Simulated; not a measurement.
C₆H₁₆Cl₂HfN₂

Input

```
crystal:
  periodic: [false, false, false]
  atoms:
    - {symbol: C, position_ang: [1.326324, 2.588841, -0.716457]}
    - {symbol: C, position_ang: [0.277933, 2.404335, 0.370284]}
    - {symbol: N, position_ang: [-0.512382, 1.185376, 0.241044]}
    - {symbol: C, position_ang: [-1.421900, 1.207726, -0.886879]}
    - {symbol: C, position_ang: [-2.336871, 0.000283, -0.930389]}
    - {symbol: Hf, position_ang: [-0.228211, -0.320854, 1.552712]}
    - {symbol: Cl, position_ang: [1.294896, 0.302209, 3.265557]}
    - {symbol: Cl, position_ang: [-2.212485, -1.229200, 2.503295]}
    - {symbol: N, position_ang: [0.649408, -1.773836, 0.483899]}
    - {symbol: C, position_ang: [1.048523, -1.863767, -0.895996]}
    - {symbol: C, position_ang: [0.955370, -2.970536, 1.239133]}
    - {symbol: H, position_ang: [1.900058, 3.500921, -0.535695]}
    - {symbol: H, position_ang: [2.022484, 1.746298, -0.726631]}
    - {symbol: H, position_ang: [0.877650, 2.673279, -1.708127]}
    - {symbol: H, position_ang: [-0.399185, 3.270985, 0.383638]}
    - {symbol: H, position_ang: [0.780454, 2.400179, 1.343662]}
    - {symbol: H, position_ang: [-0.856906, 1.260752, -1.827884]}
    - {symbol: H, position_ang: [-2.030471, 2.123619, -0.843931]}
    - {symbol: H, position_ang: [-2.967381, 0.035415, -1.820650]}
    - {symbol: H, position_ang: [-1.769534, -0.935982, -0.975345]}
    - {symbol: H, position_ang: [-2.991114, -0.039458, -0.057009]}
    - {symbol: H, position_ang: [2.129858, -2.036943, -0.987976]}
    - {symbol: H, position_ang: [0.811702, -0.939240, -1.425155]}
    - {symbol: H, position_ang: [0.540242, -2.692944, -1.409003]}
    - {symbol: H, position_ang: [2.033521, -3.178748, 1.244406]}
    - {symbol: H, position_ang: [0.642594, -2.870230, 2.286437]}
    - {symbol: H, position_ang: [0.435402, -3.848500, 0.833059]}
basis:
  gaussian: {orbitals: def2-TZVPP}
hamiltonian: {xc: pbe0, dispersion: d4}
output: {orbitals: {seedname: orbitals}}
```

Launched as:

```sh
dft run in.yaml --threads 11 --pin off --events-out ev --progress --plain --max-ram 120832MiB --backend cuda --devices 0, --max-vram 75GiB
```

Geometry: PBE0-D4/def2-TZVP; core potentials replace the inner electrons of Hf.

All numbers below come from an electronic-structure code, RKS PBE0-D4/def2-TZVPP.

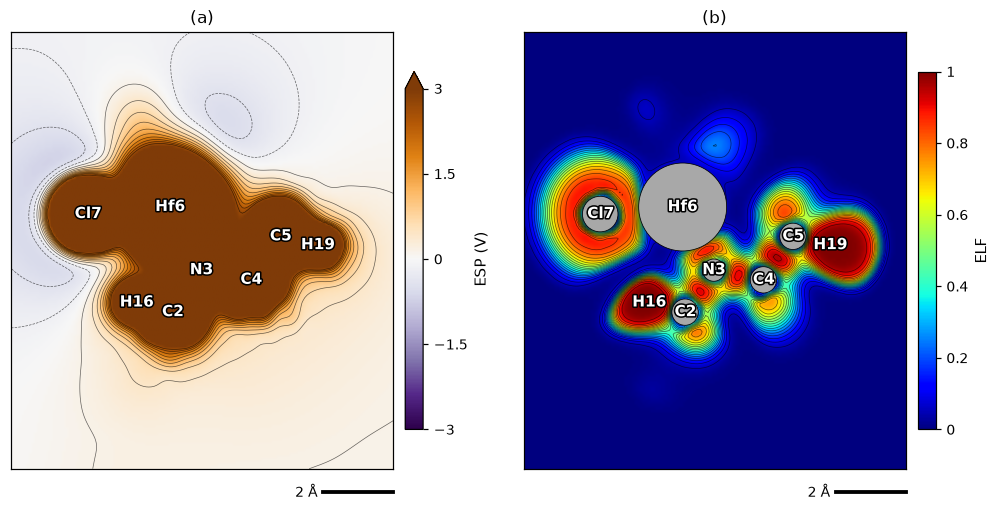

Figure 1. (a) molecular electrostatic potential; (b) electron localisation function on the plane of atoms C4, N3 and Hf6. Grey discs cover the atomic cores in the ELF map.

What does the map show?

The plane passes through C, N, Hf, Cl and H nuclei. C–N (1.46 Å): the ELF peaks at about 0.90 between the atoms, as expected for localised, covalent bonding. C–C (1.52 Å): the ELF peaks at about 0.95 between the atoms; a shared electron pair. Hf–N (2.02 Å): the ELF peaks at about 0.90 in the valence shell of N, 0.6 Å from its nucleus, and is about 0.30 at the midpoint. Hf–Cl (2.38 Å): the ELF peaks at about 0.85 in the valence shell of Cl, 0.8 Å from its nucleus, and is about 0.35 at the midpoint. C–H (1.10 Å): the ELF climbs to about 1 towards the hydrogen, as it does in any bond to H: an ordinary covalent bond to hydrogen. In this plane, outside the dense part of the molecule, the potential is most negative (−0.7 V) near Cl7.

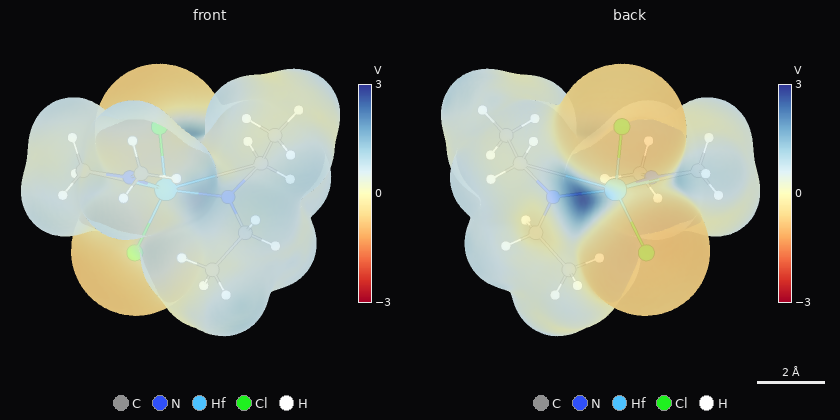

Figure 2. The electrostatic potential painted on the density surface at 0.002 e/bohr³, seen from the front and from behind; red is negative and blue positive.

Which sites attract a positive test charge, and which a negative one?

A positive charge is drawn to the negative regions and a negative charge to the positive ones. The most negative region (about −0.8 V) lies over Cl8, the most positive (about +2.0 V) over Hf6.

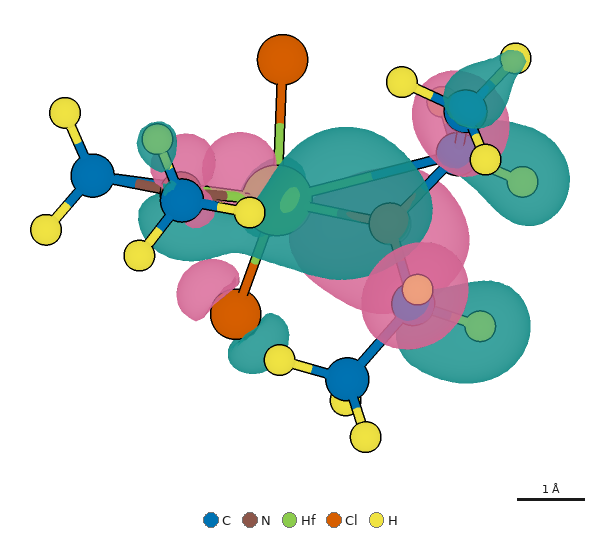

Figure 3. The HOMO−1 at ±0.08 Å⁻³ᐟ² (teal and pink are the two phases), seen across its widest extent.

Where does this orbital lie, and at what energy?

Its weight (Hirshfeld) is mainly on N3 (about 45 %), Hf6 (about 15 %), C4 (about 5 %) and C2 (about 5 %). Its energy is −6.83 eV.

Cost: the PBE0-D4/def2-TZVPP single point behind this (27 atoms in its input) took 2.1 s of wall time on one NVIDIA H100 GPU, with 11 threads of AMD EPYC 7R13. The host was shared with other jobs. The program was a development build.
